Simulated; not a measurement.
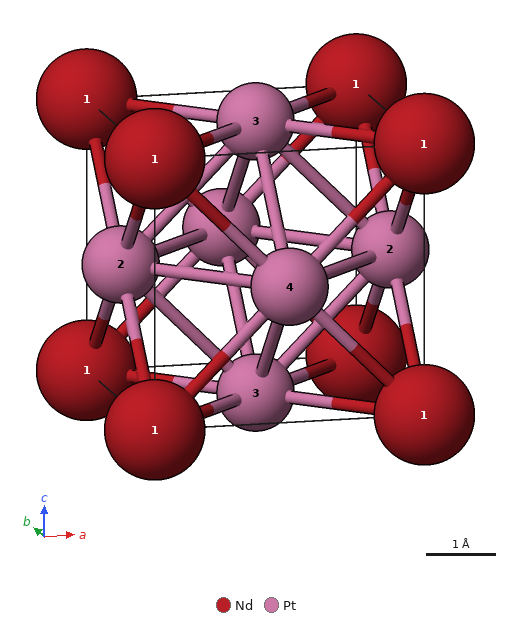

**Figure 1.** The input geometry (ball-and-stick view of the cell of the calculation, seen slightly off an axis; atoms are numbered from 1 in the order of the input). An atom can appear more than once, as a periodic image. Near neighbours in the periodic cell (some may lie outside the picture): Nd has 12 Pt at 2.87 Å; Pt has 4 Nd at 2.87 Å and 8 Pt at 2.87 Å.

Single-point calculation of NdPt3

NdPt3 (Pm-3m, 4 atoms in the cell), set up with DFT, LDA, plane waves, PAW, Ueff = 5 eV on Nd f.

The structure was built on a prototype by a generator; it need not be a known phase.

## The input
```yaml
crystal:
  lattice:
    - [4.0590004577, 0.0, 0.0]
    - [0.0, 4.0590004577, 0.0]
    - [0.0, 0.0, 4.0590004577]
  atoms:
    - { symbol: Nd, position: [0.0, 0.0, 0.0], spin: 3.0 }
    - { symbol: Pt, position: [0.0, 0.5, 0.5] }
    - { symbol: Pt, position: [0.5, 0.5, 0.0] }
    - { symbol: Pt, position: [0.5, 0.0, 0.5] }
basis:
  ecutwfc: 420
  ecutrho_ratio: 4
kpoints:
  mp_grid: { grid: [8, 8, 8], kspacing: 0.3 }
hamiltonian:
  xc: lda
  hubbard: { sites: [{ species: Nd, l: f, u_eff: 5.0 }] }
scf:
  occupations: { method: gaussian, width: 0.05 }
  max_iter: 60
output:
  forces: true
  stress: true
magnetization:
  spin_polarized: true
```

Hardware: 4 threads of Arm Neoverse V2, 24 GiB of memory available, shared host.

Launch command:
```bash
dft run input.yaml --threads 4 --pin off --max-ram 9216MiB --backend cpu --events-out ev --progress --plain --runs-dir out
```

## What the program printed
```
Error: invalid value for `kpoints.mp_grid.kspacing`: mutually exclusive with `grid` — set one or the other
```

## Outcome

| quantity | value |
| --- | --- |
| outcome | refused by the program |
| space group (tolerance 0.01 Å) | Pm-3m (221) |

The input was spoiled on purpose: a mesh with a zero or a mesh and a spacing (`kpoints.mp_grid.kspacing`). The program refused the input: “invalid value for `kpoints.mp_grid.kspacing`: mutually exclusive with `grid` — set one or the other”

Timing: the run behind this (4 atoms in its input) lasted 0.15 s of wall time on 4 threads of Arm Neoverse V2. The machine was shared, and the program was a development build.
